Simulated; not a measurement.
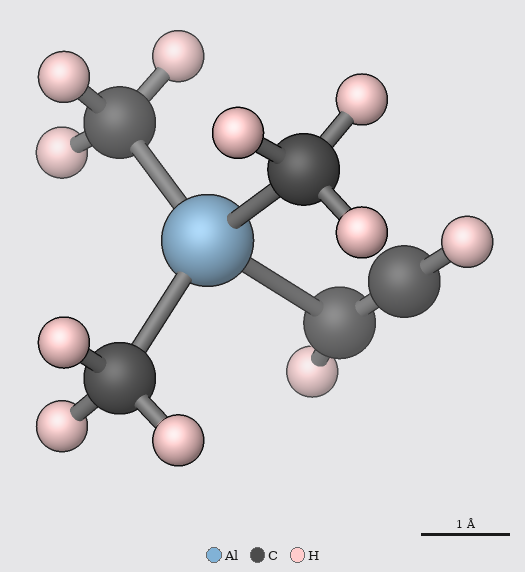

C5H11Al (started from a transition state, displaced along its imaginary mode), before the relaxation. A ball-and-stick model, seen at a tilt.

Theory: RKS PBE0-D4/def2-TZVP.

The input:
```yaml
crystal:
  periodic: [false, false, false]
  atoms:
    - {symbol: Al, position_ang: [-0.056014, -0.114936, 0.169380]}
    - {symbol: C, position_ang: [0.115848, 1.790195, 0.148743]}
    - {symbol: C, position_ang: [-1.953398, -0.702571, 0.402219]}
    - {symbol: C, position_ang: [1.343377, -0.989710, 1.298590]}
    - {symbol: C, position_ang: [0.480588, -0.804983, -2.025546]}
    - {symbol: C, position_ang: [0.606968, 0.356453, -2.118761]}
    - {symbol: H, position_ang: [-0.571323, 2.290788, -0.574298]}
    - {symbol: H, position_ang: [1.143367, 2.141112, -0.107750]}
    - {symbol: H, position_ang: [-0.143720, 2.051186, 1.185936]}
    - {symbol: H, position_ang: [-2.254102, -0.298747, 1.381968]}
    - {symbol: H, position_ang: [-2.178223, -1.769273, 0.429694]}
    - {symbol: H, position_ang: [-2.609265, -0.226757, -0.331988]}
    - {symbol: H, position_ang: [2.346000, -0.657486, 1.016610]}
    - {symbol: H, position_ang: [1.169669, -0.598122, 2.313242]}
    - {symbol: H, position_ang: [1.349781, -2.076850, 1.387876]}
    - {symbol: H, position_ang: [0.479409, -1.870396, -2.361528]}
    - {symbol: H, position_ang: [0.731037, 1.479796, -2.214587]}
basis:
  gaussian: {orbitals: def2-TZVP}
hamiltonian: {xc: pbe0, dispersion: d4}
relax: {f_tol: 0.005, max_steps: 200}
```

Command:
```bash
dft run in.yaml --threads 4 --pin off --events-out ev --progress --plain --max-ram 46080MiB --backend cuda --devices 0, --max-vram 37GiB
```

Question: What does the optimiser find from here?

Answer: After 8 geometry steps the energy has fallen by 0.580 eV. The largest force component goes from 6.4 to 0.004 eV/Å. H16 moves most after the best rigid fit: 0.63 Å. Largest moves by element: H 0.63 Å, C 0.26 Å, Al 0.26 Å. Some distances before and after: Al1–C5 2.363 → 2.573 Å, C6–H17 1.134 → 1.066 Å, Al1–C2 1.913 → 1.974 Å, C5–H16 1.117 → 1.066 Å. Among the angles between lasting bonds that change: C6–C5–H16 157.1° → 177.8°, Al1–C2–H9 101.8° → 108.6°, C2–Al1–C3 112.3° → 118.1°. The run took about 14 s of wall time on a shared GPU.

History of the run:

```tsv
step	E − E(0), eV	largest force component, eV/Å
0	0.0000	6.4156
1	-0.4010	0.8170
2	-0.4962	0.9462
3	-0.5138	0.7660
4	-0.5774	0.1708
5	-0.5794	0.0309
6	-0.5801	0.0092
7	-0.5802	0.0055
8	-0.5803	0.0040
```

The structure at the end:

```xyz
17

Al   -0.0944    0.0550    0.3649
C     0.0990    2.0180    0.2822
C    -1.9123   -0.6989    0.3194
C     1.3507   -0.9831    1.2069
C     0.4410   -0.9706   -1.9331
C     0.6051    0.1977   -2.1610
H    -0.5901    2.4940   -0.4225
H     1.1154    2.3454    0.0414
H    -0.1333    2.4351    1.2698
H    -2.4198   -0.5083    1.2728
H    -1.9286   -1.7834    0.1712
H    -2.5318   -0.2475   -0.4618
H     2.3423   -0.6720    0.8639
H     1.3327   -0.8353    2.2934
H     1.2645   -2.0615    1.0395
H     0.3054   -2.0158   -1.7704
H     0.7541    1.2310   -2.3768
```

The end point in the same view:

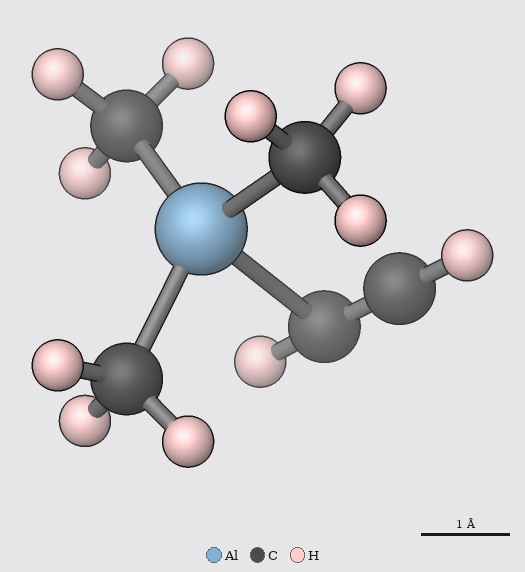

Hardware used: one NVIDIA H100 GPU, with 4 threads of AMD EPYC 7R13. The host and GPU were shared with other jobs. The program was a development build.
